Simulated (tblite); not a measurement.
SiNH₃ClO: geometry relaxation (part 1 of 2)

The run: geometry relaxation of SiNH₃ClO, multiplicity 2, SMILES N[Si](O)Cl. Method and program: GFN1-xTB, R-SCC (tblite 0.8.0).

The geometry comes from this level: PBE0-D4/def2-TZVP.

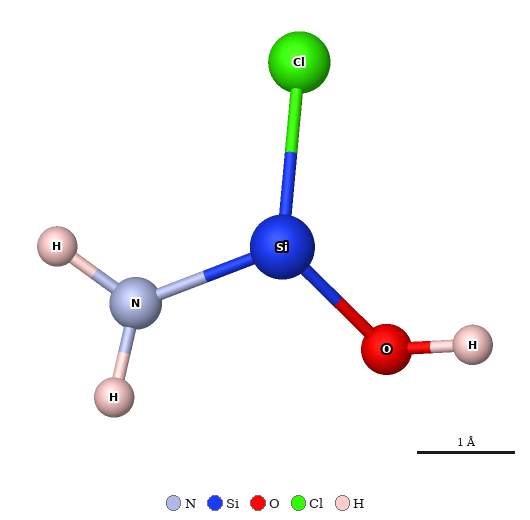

**Figure 1.** The input geometry (ball-and-stick view, seen on its broad side). Bond lengths as drawn: Cl–Si 2.07 Å, H–N 1.01 Å, H–O 0.96 Å, N–Si 1.70 Å and O–Si 1.64 Å.

### Results in brief

| quantity | value |
| --- | --- |
| outcome | converged |
| total energy | −15.734265 hartree |
| largest force | 0.016 eV/Å |
| dipole moment | 3.22 D |
| hardware | 1 thread of Intel Xeon @ 2.90GHz (Ice Lake), 16 GiB of memory available, shared host |
| wall time | 0.83 s |
| peak memory | 0.11 GiB |

Settings chosen away from the usual ones: optimiser. The record of the run, not the program, notes: no spin polarisation.

### Input (job.py)
```python
import json
import numpy as np
from ase import Atom, Atoms
from tblite.ase import TBLite
from ase.units import kJ, mol as mol_
from ase.units import Debye
from ase.optimize import BFGS

atoms = Atoms([
    Atom("N", (-0.447500, 1.069800, 0.302600)),
    Atom("Si", (0.431300, -0.174700, -0.456100)),
    Atom("O", (0.600600, -1.333300, 0.697400)),
    Atom("Cl", (-0.699600, -0.791500, -2.082600)),
    Atom("H", (-0.895900, 1.786700, -0.243500)),
    Atom("H", (-0.176100, 1.392700, 1.217800)),
    Atom("H", (1.248400, -2.017700, 0.518600)),
])
start = atoms.get_positions()

atoms.calc = TBLite(method="GFN1-xTB", multiplicity=2, verbosity=0)
opt = BFGS(atoms, trajectory="opt.traj", logfile="-")
done = opt.run(fmax=0.02, steps=300)
print("converged:", done, "after", opt.nsteps, "steps")
print(f"Energy: {atoms.get_potential_energy() / (kJ / mol_):.6f} kJ/mol")
print(f"Dipole: {np.linalg.norm(atoms.get_dipole_moment()) / Debye:.4f} D")
for a, q in zip(atoms, atoms.get_charges()):
    print(f"{a.symbol}{a.index + 1} {q:+.4f}")
print("Final positions (angstrom):")
for a in atoms:
    print(f"{a.symbol:<2} {a.x:12.6f} {a.y:12.6f} {a.z:12.6f}")
print(f"largest displacement {np.linalg.norm(atoms.positions - start, axis=1).max():.4f} angstrom")
json.dump(dict(energy=atoms.get_potential_energy(), forces=atoms.get_forces().tolist(), dipole=atoms.get_dipole_moment().tolist(), charges=atoms.get_charges().tolist(),
               symbols=atoms.get_chemical_symbols(), start=start.tolist(), final=atoms.positions.tolist(), success=bool(done)), open("results.json", "w"))
```

Command:
```bash
python job.py
```

### What the program printed
```
Step     Time          Energy          fmax
BFGS:    0 19:18:22     -427.924246        0.818813
BFGS:    1 19:18:22     -427.943180        0.559428
BFGS:    2 19:18:22     -427.966962        0.569206
BFGS:    3 19:18:22     -427.995362        0.811664
BFGS:    4 19:18:22     -428.027802        0.996087
BFGS:    5 19:18:22     -428.059027        0.717179
BFGS:    6 19:18:22     -428.082173        0.391769
BFGS:    7 19:18:22     -428.094568        0.410983
BFGS:    8 19:18:22     -428.104778        0.415489
BFGS:    9 19:18:22     -428.114484        0.514653
BFGS:   10 19:18:22     -428.123377        0.269589
BFGS:   11 19:18:22     -428.127146        0.219059
BFGS:   12 19:18:22     -428.129604        0.151606
BFGS:   13 19:18:22     -428.134740        0.318909
BFGS:   14 19:18:22     -428.140311        0.261545
BFGS:   15 19:18:22     -428.142255        0.306885
BFGS:   16 19:18:22     -428.144461        0.090792
BFGS:   17 19:18:22     -428.145018        0.097467
BFGS:   18 19:18:22     -428.146286        0.096568
BFGS:   19 19:18:22     -428.147015        0.125454
BFGS:   20 19:18:22     -428.147729        0.131392
BFGS:   21 19:18:22     -428.148322        0.083001
BFGS:   22 19:18:22     -428.148784        0.051223
BFGS:   23 19:18:22     -428.148985        0.062248
BFGS:   24 19:18:22     -428.149218        0.083410
BFGS:   25 19:18:22     -428.149599        0.093528
BFGS:   26 19:18:22     -428.150143        0.088398
BFGS:   27 19:18:22     -428.150599        0.062117
BFGS:   28 19:18:22     -428.150788        0.030219
BFGS:   29 19:18:22     -428.150847        0.025666
BFGS:   30 19:18:22     -428.150904        0.029032
BFGS:   31 19:18:22     -428.151002        0.039360
BFGS:   32 19:18:22     -428.151104        0.033061
BFGS:   33 19:18:22     -428.151162        0.016496
converged: True after 33 steps
Energy: -41310.307397 kJ/mol
Dipole: 3.2221 D
N1 -0.4696
Si2 +0.3939
O3 -0.5019
Cl4 -0.1588
H5 +0.1914
H6 +0.1947
H7 +0.3503
Final positions (angstrom):
N     -0.448375     1.044881     0.297164
Si     0.470964    -0.115781    -0.625426
O      0.844810    -1.322532     0.374783
Cl    -0.771379    -0.751621    -2.130517
H     -0.946276     1.804533    -0.135515
H     -0.174648     1.310765     1.228605
H      1.086103    -2.038245     0.945106
largest displacement 0.4568 angstrom
```

### Trajectory as extended XYZ (Å, eV, eV/Å), 34 frames, from step=0 to step=33
```
7
Properties=species:S:1:pos:R:3:forces:R:3 step=0 energy=-427.92425
N    -0.4475    1.0698    0.3026   -0.2341   0.3454   0.2835
Si    0.4313   -0.1747   -0.4561    0.1917  -0.4517  -0.6555
O     0.6006   -1.3333    0.6974    0.4045  -0.1134  -0.4931
Cl   -0.6996   -0.7915   -2.0826    0.1070   0.0408   0.2217
H    -0.8959    1.7867   -0.2435   -0.0072   0.1016   0.2477
H    -0.1761    1.3927    1.2178   -0.2009   0.1640  -0.0784
H     1.2484   -2.0177    0.5186   -0.2610  -0.0866   0.4741
7
Properties=species:S:1:pos:R:3:forces:R:3 step=1 energy=-427.94318
N    -0.4508    1.0747    0.3066   -0.0223  -0.1587  -0.0263
Si    0.4340   -0.1812   -0.4655    0.0460  -0.0631  -0.3581
O     0.6064   -1.3349    0.6904    0.1163   0.1707  -0.4102
Cl   -0.6981   -0.7909   -2.0794    0.0303  -0.0046   0.1125
H    -0.8960    1.7881   -0.2400   -0.0701   0.2122   0.1584
H    -0.1790    1.3950    1.2167   -0.1255   0.2313   0.1212
H     1.2447   -2.0189    0.5254    0.0253  -0.3877   0.4025
7
Properties=species:S:1:pos:R:3:forces:R:3 step=2 energy=-427.96696
N    -0.4543    1.0750    0.3095    0.1138  -0.3076  -0.1631
Si    0.4375   -0.1883   -0.4825   -0.0093   0.4103  -0.0299
O     0.6143   -1.3320    0.6740    0.0880   0.1019  -0.3031
Cl   -0.6960   -0.7905   -2.0739   -0.1253  -0.0899  -0.1102
H    -0.8979    1.7948   -0.2329   -0.0409   0.1408   0.1387
H    -0.1846    1.4029    1.2188   -0.0901   0.1568   0.0804
H     1.2421   -2.0298    0.5413    0.0637  -0.4124   0.3872
7
Properties=species:S:1:pos:R:3:forces:R:3 step=3 energy=-427.99536
N    -0.4573    1.0716    0.3114    0.1634  -0.1792  -0.1644
Si    0.4430   -0.1890   -0.5069    0.0224   0.7431   0.3256
O     0.6293   -1.3286    0.6447    0.1300  -0.0130  -0.2202
Cl   -0.6964   -0.7922   -2.0693   -0.3021  -0.1753  -0.3608
H    -0.9006    1.8056   -0.2195    0.0166  -0.0291   0.1093
H    -0.1947    1.4161    1.2215   -0.0515  -0.0201  -0.0530
H     1.2379   -2.0516    0.5725    0.0213  -0.3265   0.3636
7
Properties=species:S:1:pos:R:3:forces:R:3 step=4 energy=-428.02780
N    -0.4597    1.0678    0.3130    0.1557   0.0417  -0.1113
Si    0.4519   -0.1786   -0.5342    0.0179   0.8337   0.5448
O     0.6533   -1.3255    0.6010    0.3678  -0.3401  -0.1370
Cl   -0.7024   -0.7976   -2.0697   -0.3764  -0.1915  -0.4694
H    -0.9035    1.8183   -0.1994    0.0362  -0.1792   0.0001
H    -0.2094    1.4323    1.2228    0.0262  -0.2248  -0.1200
H     1.2310   -2.0848    0.6209   -0.2273   0.0602   0.2928
7
Properties=species:S:1:pos:R:3:forces:R:3 step=5 energy=-428.05903
N    -0.4602    1.0650    0.3131    0.0742   0.3264   0.0314
Si    0.4613   -0.1563   -0.5548   -0.0434   0.4655   0.5438
O     0.6854   -1.3287    0.5531    0.4798  -0.4254  -0.1190
Cl   -0.7139   -0.8057   -2.0767   -0.2534  -0.0901  -0.3176
H    -0.9064    1.8289   -0.1792    0.0228  -0.2743  -0.1379
H    -0.2240    1.4454    1.2229    0.1049  -0.3997  -0.1367
H     1.2190   -2.1167    0.6757   -0.3849   0.3976   0.1359
7
Properties=species:S:1:pos:R:3:forces:R:3 step=6 energy=-428.08217
N    -0.4580    1.0670    0.3123   -0.0153   0.3629   0.1164
Si    0.4634   -0.1378   -0.5525   -0.0756  -0.0529   0.2795
O     0.7052   -1.3355    0.5316    0.2095   0.0800  -0.2525
Cl   -0.7232   -0.8106   -2.0852   -0.0437   0.0492  -0.0430
H    -0.9076    1.8292   -0.1739   -0.0349  -0.1966  -0.2097
H    -0.2277    1.4442    1.2217    0.1325  -0.3679  -0.0244
H     1.2091   -2.1246    0.7001   -0.1725   0.1253   0.1337
7
Properties=species:S:1:pos:R:3:forces:R:3 step=7 energy=-428.09457
N    -0.4569    1.0732    0.3135   -0.0358   0.1560   0.0286
Si    0.4644   -0.1250   -0.5498   -0.1315  -0.1985  -0.0283
O     0.7245   -1.3358    0.5056    0.2895  -0.1204  -0.0969
Cl   -0.7308   -0.8136   -2.0914    0.0825   0.1427   0.1291
H    -0.9098    1.8281   -0.1716   -0.1100  -0.0469  -0.2657
H    -0.2297    1.4392    1.2216    0.1665  -0.2462   0.1843
H     1.1995   -2.1343    0.7263   -0.2613   0.3134   0.0489
7
Properties=species:S:1:pos:R:3:forces:R:3 step=8 energy=-428.10478
N    -0.4554    1.0797    0.3134   -0.0608   0.0305   0.0313
Si    0.4604   -0.1188   -0.5422   -0.0854  -0.2874  -0.2876
O     0.7395   -1.3374    0.4915    0.0552   0.2011  -0.1231
Cl   -0.7345   -0.8124   -2.0942    0.1363   0.1822   0.2196
H    -0.9134    1.8245   -0.1789   -0.1188   0.0421  -0.1912
H    -0.2251    1.4279    1.2255    0.1173  -0.1231   0.2061
H     1.1896   -2.1315    0.7390   -0.0438  -0.0454   0.1449
7
Properties=species:S:1:pos:R:3:forces:R:3 step=9 energy=-428.11448
N    -0.4554    1.0872    0.3145   -0.0653  -0.0340   0.0230
Si    0.4584   -0.1088   -0.5486   -0.0562  -0.2613  -0.3847
O     0.7721   -1.3374    0.4522    0.2674  -0.3214   0.1732
Cl   -0.7406   -0.8108   -2.0957    0.1304   0.1998   0.2243
H    -0.9209    1.8258   -0.1818   -0.0770   0.0444  -0.0795
H    -0.2241    1.4184    1.2337    0.0637  -0.0641   0.1144
H     1.1718   -2.1424    0.7798   -0.2630   0.4367  -0.0707
7
Properties=species:S:1:pos:R:3:forces:R:3 step=10 energy=-428.12338
N    -0.4561    1.0903    0.3152   -0.0370  -0.0747  -0.0123
Si    0.4545   -0.1120   -0.5538    0.0196  -0.1053  -0.2378
O     0.7843   -1.3377    0.4433    0.1370  -0.1336   0.1086
Cl   -0.7395   -0.8051   -2.0915    0.0264   0.1342   0.1010
H    -0.9256    1.8252   -0.1889    0.0034  -0.0167   0.0695
H    -0.2195    1.4097    1.2402   -0.0031  -0.0301  -0.0383
H     1.1631   -2.1384    0.7898   -0.1462   0.2263   0.0094
7
Properties=species:S:1:pos:R:3:forces:R:3 step=11 energy=-428.12715
N    -0.4571    1.0907    0.3152   -0.0011  -0.1055  -0.0289
Si    0.4532   -0.1131   -0.5628    0.0922  -0.0301  -0.0250
O     0.7980   -1.3385    0.4324    0.0797  -0.0473   0.0599
Cl   -0.7399   -0.7999   -2.0880   -0.0687   0.0743  -0.0211
H    -0.9290    1.8254   -0.1900    0.0407  -0.0489   0.1300
H    -0.2181    1.4046    1.2435   -0.0299  -0.0298  -0.1299
H     1.1540   -2.1371    0.8039   -0.1127   0.1872   0.0150
7
Properties=species:S:1:pos:R:3:forces:R:3 step=12 energy=-428.12960
N    -0.4575    1.0885    0.3145    0.0123  -0.1109  -0.0441
Si    0.4543   -0.1142   -0.5684    0.1188   0.0102   0.0780
O     0.8068   -1.3386    0.4263    0.0266   0.0481   0.0066
Cl   -0.7416   -0.7957   -2.0865   -0.1106   0.0419  -0.0804
H    -0.9303    1.8249   -0.1880    0.0478  -0.0622   0.1297
H    -0.2180    1.4014    1.2432   -0.0250  -0.0359  -0.1355
H     1.1474   -2.1343    0.8131   -0.0699   0.1089   0.0455
7
Properties=species:S:1:pos:R:3:forces:R:3 step=13 energy=-428.13474
N    -0.4582    1.0816    0.3117    0.0345  -0.1075  -0.0499
Si    0.4599   -0.1132   -0.5830    0.1385   0.0721   0.2006
O     0.8397   -1.3381    0.3994    0.0503  -0.1217   0.1147
Cl   -0.7507   -0.7838   -2.0853   -0.1572  -0.0063  -0.1604
H    -0.9345    1.8230   -0.1799    0.0466  -0.0751   0.0983
H    -0.2185    1.3904    1.2416   -0.0037  -0.0494  -0.1199
H     1.1234   -2.1280    0.8498   -0.1089   0.2879  -0.0835
7
Properties=species:S:1:pos:R:3:forces:R:3 step=14 energy=-428.14031
N    -0.4585    1.0671    0.3065    0.0475  -0.0601  -0.0345
Si    0.4699   -0.1176   -0.5925    0.0853   0.1473   0.1986
O     0.8602   -1.3353    0.3908   -0.0952   0.2205  -0.1036
Cl   -0.7609   -0.7688   -2.0856   -0.1421  -0.0439  -0.1790
H    -0.9347    1.8174   -0.1682    0.0047  -0.0666  -0.0202
H    -0.2183    1.3792    1.2331    0.0566  -0.0816  -0.0012
H     1.1035   -2.1100    0.8700    0.0432  -0.1156   0.1399
7
Properties=species:S:1:pos:R:3:forces:R:3 step=15 energy=-428.14225
N    -0.4578    1.0594    0.3029    0.0368  -0.0299  -0.0045
Si    0.4767   -0.1142   -0.5992    0.0273   0.1227   0.0575
O     0.8895   -1.3335    0.3684   -0.0025  -0.2079   0.2078
Cl   -0.7728   -0.7573   -2.0886   -0.0731  -0.0319  -0.1196
H    -0.9383    1.8123   -0.1623   -0.0058  -0.0568  -0.0408
H    -0.2162    1.3645    1.2305    0.0639  -0.0648   0.0405
H     1.0801   -2.0993    0.9025   -0.0467   0.2686  -0.1409
7
Properties=species:S:1:pos:R:3:forces:R:3 step=16 energy=-428.14446
N    -0.4569    1.0612    0.3034    0.0179  -0.0257   0.0217
Si    0.4754   -0.1128   -0.5923    0.0079   0.0446  -0.0707
O     0.8791   -1.3327    0.3777   -0.0623   0.0639   0.0169
Cl   -0.7718   -0.7605   -2.0911   -0.0145   0.0044  -0.0406
H    -0.9372    1.8109   -0.1662   -0.0112  -0.0324  -0.0205
H    -0.2142    1.3648    1.2312    0.0433  -0.0422   0.0335
H     1.0868   -2.0990    0.8915    0.0188  -0.0126   0.0596
7
Properties=species:S:1:pos:R:3:forces:R:3 step=17 energy=-428.14502
N    -0.4564    1.0591    0.3029    0.0116  -0.0161   0.0191
Si    0.4769   -0.1119   -0.5938   -0.0038   0.0168  -0.0959
O     0.8829   -1.3314    0.3758   -0.0667   0.0679   0.0114
Cl   -0.7744   -0.7576   -2.0926    0.0069   0.0087  -0.0206
H    -0.9378    1.8086   -0.1659   -0.0091  -0.0303  -0.0108
H    -0.2124    1.3602    1.2309    0.0388  -0.0309   0.0394
H     1.0825   -2.0949    0.8968    0.0222  -0.0161   0.0575
```
